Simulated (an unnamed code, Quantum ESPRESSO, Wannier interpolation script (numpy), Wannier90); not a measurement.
# free-standing square Nb monolayer, spacing 2.74 A: intrinsic Hall effects, part 2 of 2

Wanted: a Wannier model of free-standing square Nb monolayer, spacing 2.74 A with spin–orbit coupling, checked against the run, and its Hall response.

Quantum ESPRESSO and Wannier90; PBE, plane waves, spinors with spin–orbit coupling; Wannier interpolation.

So far. Step 2 (The state with spin–orbit coupling): The run ends ferromagnetic, in the typed pattern.

## (7) Check of the interpolation

Level of this step: PBE plane-wave DFT on spinors with spin-orbit coupling, PseudoDojo norm-conserving fully relativistic potentials; Wannier interpolation (Wannier90).

Before any sum the model is held against the path.

File w.win:

```
(the same file with)
geninterp = true
```

Run with:

```sh
OMP_NUM_THREADS=1 postw90.x w > geninterp.out
```

The program printed:

```text
[excerpt: banners, tables of k-points and intermediate centres left out]
                                    SYSTEM
                                    ------
                              Lattice Vectors (Ang)
                    a_1     2.740000   0.000000   0.000000
                    a_2     0.000000   2.740000   0.000000
                    a_3     0.000000   0.000000  14.000000
                   Unit Cell Volume:     105.10640  (Ang^3)
                        Reciprocal-Space Vectors (Ang^-1)
                    b_1     2.293133   0.000000   0.000000
                    b_2     0.000000   2.293133   0.000000
                    b_3     0.000000   0.000000   0.448799
 *----------------------------------------------------------------------------*
 |   Site       Fractional Coordinate          Cartesian Coordinate (Ang)     |
 +----------------------------------------------------------------------------+
 | nb   1   0.00000   0.00000   0.50000   |    0.00000   0.00000   7.00000    |
 *----------------------------------------------------------------------------*
 *-------------------------------- POSTW90 -----------------------------------*
 |  Number of Wannier Functions               :                18             |
 |  Number of electrons per state             :                 1             |
 |  Scissor shift applied to conduction bands :             0.000             |
 |  Number of valence bands                   :       not defined             |
 |  Fermi energy (eV)                         :             0.000             |
 |  Output verbosity (1=low, 5=high)          :                 1             |
 |  Timing Level (1=low, 5=high)              :                 1             |
 |  Optimisation (0=memory, 3=speed)          :                 3             |
[... cut ...]
 *----------------------------------------------------------------------------*
 *----------------------------------------------------------------------------*
 *------------------------Generic Band Interpolation--------------------------*
 |  Compute Properties at given k-points      :                 T             |
 |  Calculate band gradients                  :                 F             |
 |  Write data into a single file             :                 T             |
 *----------------------------------------------------------------------------*
 *---------------------------------- K-MESH ----------------------------------*
 +----------------------------------------------------------------------------+
 |                    Distance to Nearest-Neighbour Shells                    |
 |                    ------------------------------------                    |
 |          Shell             Distance (Ang^-1)          Multiplicity         |
 |          -----             -----------------          ------------         |
 +----------------------------------------------------------------------------+
 | The b-vectors are chosen automatically                                     |
 | The following shells are used:                       1,  2                 |
 +----------------------------------------------------------------------------+
 |                        Shell   # Nearest-Neighbours                        |
 |                        -----   --------------------                        |
 |                          1               2                                 |
 |                          2               4                                 |
 +----------------------------------------------------------------------------+
 | Completeness relation is fully satisfied [Eq. (B1), PRB 56, 12847 (1997)]  |
 +----------------------------------------------------------------------------+
 |                  b_k Vectors (Ang^-1) and Weights (Ang^2)                  |
 |                  ----------------------------------------                  |
 |            No.         b_k(x)      b_k(y)      b_k(z)        w_b           |
 |            ---        --------------------------------     --------        |
 +----------------------------------------------------------------------------+
 |                           b_k Directions (Ang^-1)                          |
 |                           -----------------------                          |
 |            No.           x           y           z                         |
 |            ---        --------------------------------                     |
 +----------------------------------------------------------------------------+
 Reading restart information from file w.chk :
 written on   at 22:28:51 ... done
 *---------------------------------------------------------------------------*
 |                      Generic Band Interpolation routines                  |
 *---------------------------------------------------------------------------*
 |                                All done.                                  |
 *---------------------------------------------------------------------------*
 All done: postw90 exiting
```

Wannier model against the run's bands. Electronic bands along the path, in eV, zero at the Fermi level; # counts the bands kept:

```
point     #3     #4     #5     #6    #7    #8    #9   #10
    Γ  -2.40  -2.29  -1.05  -0.62  0.47  0.90  2.96  3.32
    X  -1.68  -1.63   0.86   1.32  1.96  2.05  2.48  2.72
    M  -0.56  -0.50  -0.34  -0.28  2.10  2.53  6.97  7.07
    Γ  -2.40  -2.29  -1.05  -0.62  0.47  0.90  2.96  3.32
```

The same for DFT:

```
point     #3     #4     #5     #6    #7    #8    #9   #10
    Γ  -2.40  -2.29  -1.05  -0.62  0.47  0.90  2.96  3.04
    X  -1.62  -1.62   0.87   1.34  2.00  2.09  2.11  2.34
    M  -0.55  -0.49  -0.33  -0.27  2.12  2.56  6.93  7.04
    Γ  -2.40  -2.29  -1.05  -0.62  0.47  0.90  2.96  3.04
```

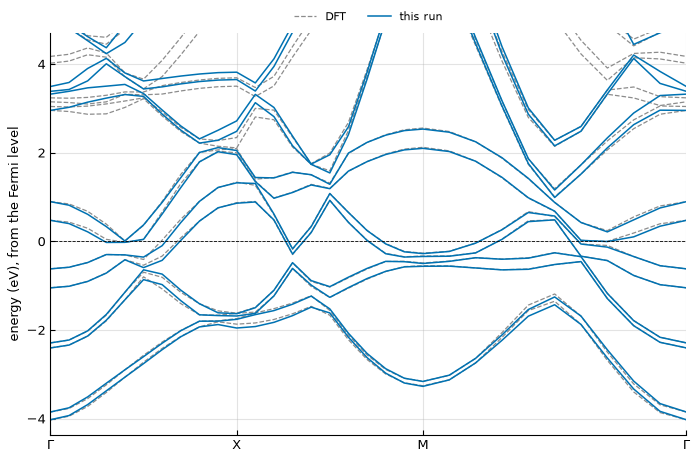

Electronic bands along the path; dashed: DFT.

Read from the output:

| Quantity | Value |
| --- | --- |
| miss along the path near the Fermi energy, r.m.s. | 0.0316 eV |
| miss along the path near the Fermi energy, largest | 0.1251 eV |

## (8) Hall conductivity by postw90

postw90 sums the same curvature point by point at zero temperature, here on a coarse mesh as a check of size and sign.

File w.win:

```
(the same file with)
berry = true
berry_task = ahc
berry_kmesh = 55 55 1
berry_curv_adpt_kmesh = 3
berry_curv_adpt_kmesh_thresh = 50
fermi_energy_min = -1.4913
fermi_energy_max = 0.5087
fermi_energy_step = 0.1
```

Run with:

```sh
OMP_NUM_THREADS=1 mpirun -n 2 postw90.x w > ahc.out
```

The program printed:

```text
[excerpt: banners, tables of k-points and intermediate centres left out]
                                    SYSTEM
                                    ------
                              Lattice Vectors (Ang)
                    a_1     2.740000   0.000000   0.000000
                    a_2     0.000000   2.740000   0.000000
                    a_3     0.000000   0.000000  14.000000
                   Unit Cell Volume:     105.10640  (Ang^3)
                        Reciprocal-Space Vectors (Ang^-1)
                    b_1     2.293133   0.000000   0.000000
                    b_2     0.000000   2.293133   0.000000
                    b_3     0.000000   0.000000   0.448799
 *----------------------------------------------------------------------------*
 |   Site       Fractional Coordinate          Cartesian Coordinate (Ang)     |
 +----------------------------------------------------------------------------+
 | nb   1   0.00000   0.00000   0.50000   |    0.00000   0.00000   7.00000    |
 *----------------------------------------------------------------------------*
 *-------------------------------- POSTW90 -----------------------------------*
 |  Number of Wannier Functions               :                18             |
 |  Number of electrons per state             :                 1             |
 |  Scissor shift applied to conduction bands :             0.000             |
 |  Number of valence bands                   :       not defined             |
 |  Fermi energy     :      21 steps from   -1.491 to    0.509 eV             |
 |  Output verbosity (1=low, 5=high)          :                 1             |
 |  Timing Level (1=low, 5=high)              :                 1             |
 |  Optimisation (0=memory, 3=speed)          :                 3             |
[... cut ...]
 ==========    -0.0000    -0.0000  -126.7482
 Fermi energy (ev):   -0.4913
  Points triggering refinement:    4( 0.13%)
 AHC (S/cm)       x          y          z
 ==========    -0.0000    -0.0000    34.3298
 Fermi energy (ev):   -0.3913
  Points triggering refinement:    0( 0.00%)
 AHC (S/cm)       x          y          z
 ==========    -0.0000    -0.0000   -15.8222
 Fermi energy (ev):   -0.2913
  Points triggering refinement:    0( 0.00%)
 AHC (S/cm)       x          y          z
 ==========    -0.0000    -0.0000   -10.6147
 Fermi energy (ev):   -0.1913
  Points triggering refinement:    0( 0.00%)
 AHC (S/cm)       x          y          z
 ==========    -0.0000    -0.0000   -13.5807
 Fermi energy (ev):   -0.0913
  Points triggering refinement:    0( 0.00%)
 AHC (S/cm)       x          y          z
 ==========    -0.0000    -0.0000     3.1341
 Fermi energy (ev):    0.0087
  Points triggering refinement:    0( 0.00%)
 AHC (S/cm)       x          y          z
 ==========    -0.0000    -0.0000    -1.9268
 Fermi energy (ev):    0.1087
  Points triggering refinement:    0( 0.00%)
 AHC (S/cm)       x          y          z
 ==========    -0.0000    -0.0000    17.1368
 Fermi energy (ev):    0.2087
  Points triggering refinement:    0( 0.00%)
 AHC (S/cm)       x          y          z
 ==========     0.0000    -0.0000    41.7929
 Fermi energy (ev):    0.3087
  Points triggering refinement:   12( 0.40%)
 AHC (S/cm)       x          y          z
 ==========    -0.0000    -0.0000   182.3236
 Fermi energy (ev):    0.4087
  Points triggering refinement:   28( 0.93%)
 AHC (S/cm)       x          y          z
 ==========    -0.0000    -0.0000   253.8084
 Fermi energy (ev):    0.5087
  Points triggering refinement:   56( 1.85%)
 AHC (S/cm)       x          y          z
 ==========     0.0000    -0.0000   367.3044
 All done: postw90 exiting
```

T = 0 K, mesh [55, 55, 1]. Table of anomalous Hall conductivity, xy by shift of the Fermi energy, zero at the Fermi energy typed for the model:

```
shift of the Fermi energy (eV)  anomalous Hall conductivity, xy (e²/h)
                        -1.000                                   0.059
                        -0.900                                   0.038
                        -0.800                                   0.053
                        -0.700                                   0.101
                        -0.600                                   0.256
                        -0.500                                    1.68
                        -0.400                                   0.609
                        -0.300                                   -1.58
                        -0.200                                  -0.416
                        -0.100                                  -0.458
                         0.000                                   0.124
                         0.100                                  -0.057
                         0.200                                  -0.038
                         0.300                                  -0.049
                         0.400                                   0.011
                         0.500                                  -0.007
                         0.600                                   0.062
                         0.700                                   0.151
                         0.800                                   0.659
                         0.900                                   0.917
                         1.000                                    1.33
```

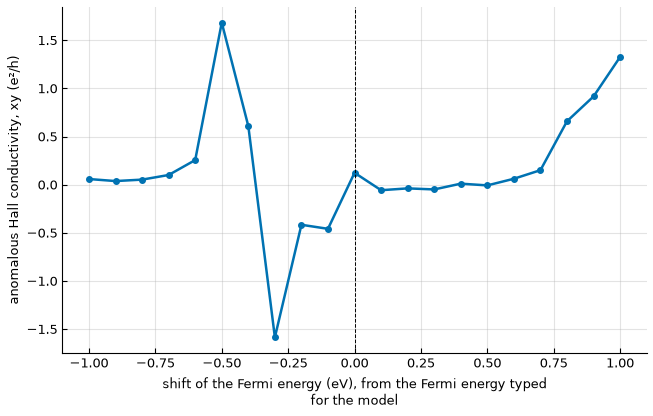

Anomalous Hall conductivity, xy against shift of the Fermi energy.

The scan is centred on the Fermi energy typed for the model. At zero temperature and on this coarse mesh it is a rough check.

## (9) Interpolation on dense meshes

Now the model is summed over the zone. Several meshes show the convergence; the finer ones use the symmetry of the state to skip equivalent points.

A script takes Wannier90's subspace and gauge as they are, with no iterations of its own, and reads the exact spin matrices. Pairs of states closer than 0.02 eV are damped in the spin and orbital sums (the key broadening serves the optics alone). Meshes are rounded to multiples of the Wannier mesh, and the results are averaged over the point group, which imposes its zeros and equalities. The key l_leaves_out drops the listed p shells from the orbital operator. The cell holds 14.0 Å along the normal, vacuum included. Logs give S/cm of that cell; tables and results give the sheet's conductance, and components with a current or field along the normal have no meaning. The axis is that of the majority spin, which the programs print as a positive magnetization.

File berry.in:

```
seed = w
model = wannier90
reduce_mesh = true
fermi_energy = -0.49128
temperature = 300
threads = 2
electrons = 5
moments = -0.000 0.000 0.173
meshes = 60 60 1  125 125 1  190 190 1
outer_window = -4.72 26.75
frozen_window = -4.72 2.51
l_leaves_out = 2  # p shells of the metals
broadening = 0.1
plane = -0.5 -0.5 -0.0  1 0 0  0 1 0
plane_points = 61
node_window = 0.2
node_mesh = 14
```

Run with:

```sh
python berry.py berry.in
```

The program printed:

```text
Wannier interpolation of Berry-phase quantities

 bands 81, functions 18, k-points 25 (5 5 1), neighbours 6
 states in the outer window: 66 to 80; frozen: 8 to 12
 subspace: Omega_I = 22.1977 A^2 [...]; least singular value of the projections 5.07e-02; [...]; share on the trial orbitals 0.9671
 total spread 36.0545 A^2
   n      centre (A)                     spread (A^2)
   1    0.0000    0.0000    7.0000     2.6487
   2    0.0000    0.0000    7.0000     2.6520
   3    0.0000    0.0000    7.0000     2.9319
   4    0.0000    0.0000    7.0000     2.9384
   5    0.0000    0.0000    7.0000     3.0462
   6    0.0000    0.0000    7.0000     3.0582
[...]
sums are averaged over 16 operations of the point group (8 with time reversal)
 Fermi level of the model for 5 electrons at 300 K: -0.4865 eV (+5 meV from the typed one)
 model ready after 1 s

 anomalous Hall conductivity at the Fermi level (S/cm)
   mesh            T = 0: yz          zx          xy    |  T: yz          zx          xy       seconds   points summed
   60   60    1          0.0         0.0        26.3  |         0.0         0.0        26.2       0.9      3600
  125  125    1          0.0         0.0        10.0  |         0.0         0.0        22.5       0.6      2275
  190  190    1          0.0         0.0        24.6  |         0.0         0.0        23.4       1.3      5250
 mesh 60 60 1: spin Hall z:xy x:yz y:zx     -31.7      -0.1     -28.5; orbital    1272.8    -622.9     299.4; Nernst   0.000   0.000   0.246
 mesh 125 125 1: spin Hall z:xy x:yz y:zx     -32.1      -0.1     -27.1; orbital    1273.2    -623.0     299.3; Nernst   0.000   0.000   0.194
 mesh 190 190 1: spin Hall z:xy x:yz y:zx     -32.0      -0.1     -27.6; orbital    1273.3    -624.7     299.4; Nernst   0.000   0.000   0.210
 largest part removed by the averaging on the shifted mesh 60 60 1 (noise of model and mesh): ahc 0, shc 0, ohc 1

 at the Fermi level, T = 300 K: states below 5.000, density of states 2.118 /eV a cell
 anomalous Nernst conductivity yz zx xy (A/(m K)):     0.000     0.000     0.210
 plasma energies xx yy zz (eV):    4.473    4.473    0.000
 spin moment of the model (muB):    0.000    0.000    0.290
 orbital moment about the atoms (muB):   0.0000   0.0000   0.0036
 spin Hall conductivity ((hbar/e) S/cm); rows current, columns field
   x         0.0        0.0        0.0
             0.0        0.0       -0.1
             0.0       27.6        0.0
   y         0.0        0.0        0.1
             0.0        0.0        0.0
           -27.6        0.0        0.0
   z         0.0      -32.0        0.0
            32.0        0.0        0.0
             0.0        0.0        0.0
 orbital (atom-centred) Hall conductivity ((hbar/e) S/cm); rows current, columns field
   x         0.0        0.0        0.0
             0.0        0.0     -624.7
             0.0     -299.4        0.0
   y         0.0        0.0      624.7
             0.0        0.0        0.0
           299.4        0.0        0.0
   z         0.0     1273.3        0.0
         -1273.3        0.0        0.0
             0.0        0.0        0.0
[...]
curvature map on 61 x 61 points: largest |Omega| x y z (A^2)        0.0        0.0       64.4

 touching points of neighbouring bands within 0.2 eV: 4 found (0 s; the search isn't exhaustive)
    k (fractional)              lower band  E-EF (eV)  Chern number
   0.0109  -0.2022   0.0000        7      -0.011 line or unresolved
  -0.2022   0.0109   0.0000        7      -0.011 line or unresolved
   0.2160  -0.2083   0.0000        5      -0.112 line or unresolved
  -0.2083   0.2160   0.0000        5      -0.112 line or unresolved

 done after 4 s
```

Wall time 4.8 s (2 threads); peak memory 0.13 GiB; 7.8 s of CPU time.

The model's spin moment lies too far from the self-consistent one (limit: 5 % plus 0.06 μB), so its sums are not taken as properties.

Numbers from this step:

- least singular value of the projections: 0.05071
- miss along the path near the Fermi energy, r.m.s.: 0.0316 eV
- miss along the path near the Fermi energy, largest: 0.1251 eV

## (10) What came out

| Quantity | Value |
| --- | --- |
| Hall conductivities | none obtained |

What this shows: No Hall value is taken from this chain: the model's moment is off, as told above.

[Logs and program files are shortened in this print: banners, set-up blocks, solver, clock and traceback lines can be left out without a mark of their own.]

[Logs are printed without paths, hosts, clocks, repeated set-up lines and the standing remarks that a program may print on its own settings, such as how far it seeks lower states.]

[Hosts, paths, dates, database ids (printed as entryN), source tags and the programs' standing remarks are cut or masked in the printed files.]

[Where a cell is said to come from a database of computed structures, the database is the Materials Project.]

[Lattice constants of own cells that a recipe calls measured were typed without a cited source.]

[This study's Quantum ESPRESSO runs used version 7.5.]
